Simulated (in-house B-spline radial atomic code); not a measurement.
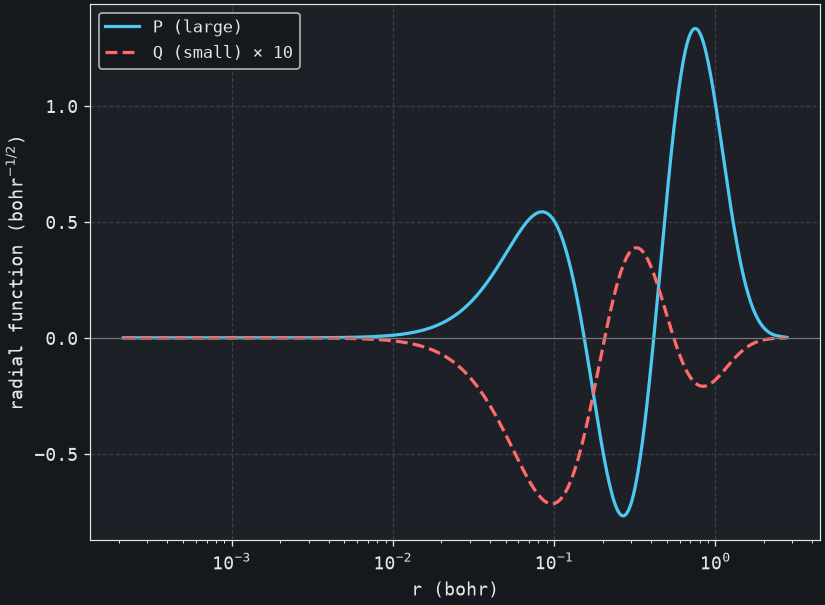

System: the plutonium ion Pu¹⁷⁺, configuration [Xe] 4f14 5d9 (open shells shared over both j by 2j + 1). All numbers are computed, not measured: Dirac-Coulomb AM05, spherical fractional occupations, Fermi nucleus, basis-set limit (an in-house B-spline radial code).

```
Z = 94
electrons = 77.0
configuration = [Xe] 4f14 5d9
hamiltonian = dirac
method = am05
spin_polarised = False
nucleus = fermi
rms_radius = 5.8948
mass_number = 244
atomic_mass = 244.064204401
speed_of_light = 137.035999084
```

The plot shows the large and small radial components of one occupied spinor.

Question: Which spinor (n, l, j) is it?

Answer: It is 5d5/2. The spinor has κ = −3: the large component has l = 2 and 2 radial nodes (r = 0.154 and 0.415 bohr), the small one has l = 3. The small component carries 0.089 % of the norm; ⟨r⟩ = 0.795 bohr and the eigenvalue is −404.0 eV. The nodes of P give n − l − 1 and its extent picks the shell; Q has as many nodes as P for κ < 0 and one more for κ > 0.

Cost: the calculation behind this took 1.5 s (wall time) on one thread (processor not recorded).
